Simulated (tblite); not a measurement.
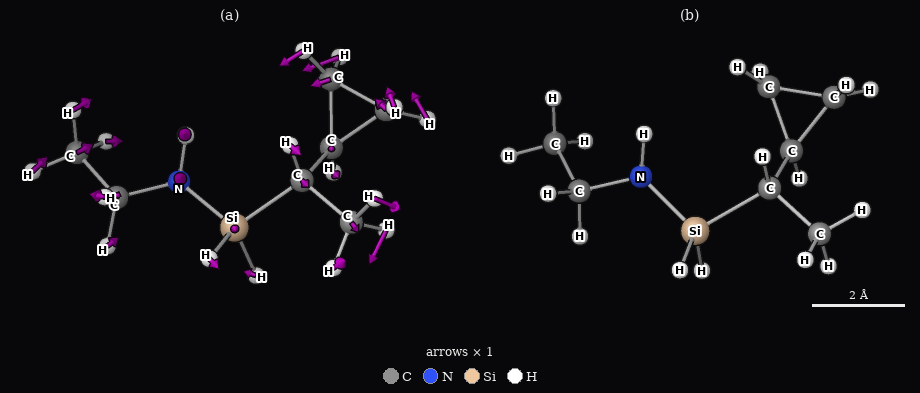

The structure of C7H17NSi before (left) and after (right) a relaxation, at one scale. The purple arrows give the displacements, at their true length.

Style: ball-and-stick. Shown at a tilt.

These are results of tblite, GFN2-xTB geometry optimisation, gas phase, not measurements. 

> Describe what moved and what it gained.

The largest move after the best rigid fit is that of an H atom, 0.91 Å. Largest moves by element: H 0.91 Å, N 0.64 Å, C 0.51 Å, Si 0.21 Å. Some distances before and after: C–Si 1.843 → 1.904 Å, N–Si 1.763 → 1.710 Å, C–H 1.142 → 1.091 Å, H–N 1.051 → 1.008 Å. Among the angles between lasting bonds that change: Si–N–H 109.1° → 120.0°, C–C–C 110.7° → 120.3°, C–N–Si 114.8° → 123.9°. Among other motions, torsion angles change about C–C by about 40°, C–C by about 25°, C–C by about 20°. Over 139 geometry steps the energy falls by 98.8 kJ/mol.

Time and hardware: the GFN2-xTB geometry optimisation behind this (26 atoms in its input) took 1.2 s of wall time on one thread of Intel Xeon 6975P-C, with a peak memory of 0.18 GiB. The host was shared with other jobs, which can slow a run.
